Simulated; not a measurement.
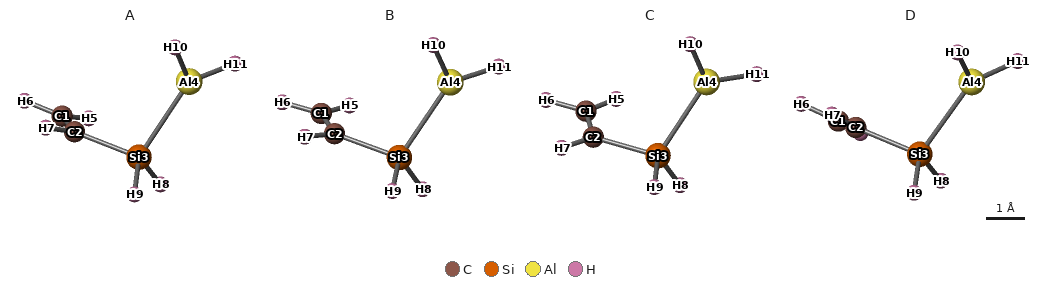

4 geometries from one relaxation of C$_{2}$H$_{7}$AlSi (coarse preliminary run), in shuffled order. A ball-and-stick model, seen at a tilt.

The start comes from a force field.

Computed with an electronic-structure code, RKS PBE-D4/def2-SVP. (force threshold 0.03 eV/Å; at most 200 steps)

Q: Put them in the order of the run, from the start to the converged end.

A: C, B, A, D. They are steps 0, 3, 5, 16, at +53.4 kJ/mol, +4.97 kJ/mol, +1.50 kJ/mol relative to the last. The atom that moves furthest after the best rigid fit is H5 (1.07 Å). Largest moves by element: H 1.07 Å, C 0.39 Å, Al 0.24 Å, Si 0.06 Å. Some distances before and after: Si3–H8 1.402 → 1.510 Å, Al4–H10 1.521 → 1.606 Å, C1–C2 1.273 → 1.350 Å, Si3–Al4 2.390 → 2.465 Å. Among the angles between lasting bonds that change: Si3–Al4–H11 114.9° → 121.9°, C1–C2–Si3 119.5° → 124.7°, H10–Al4–H11 123.2° → 118.4°. Among other motions, groups turn about C2–Si3 by about 45°. After 14 accepted moves (16 points after the start) the energy has fallen by 53.4 kJ/mol. The largest force component goes from 4.2 to 0.016 eV/Å. The line search rejected the trial steps at points 7, 10 of the run, counted from 0. The forces were under the threshold at step 11 (counted from 0), but the run went on from there.

The run behind this (11 atoms in its input) needed 30 s on 2 threads of Arm Neoverse V1. The command was `dft run in.yaml --threads 2 --pin off --events-out ev --progress --plain --max-ram 4352MiB`. The host was shared with other jobs. The program was a development build.
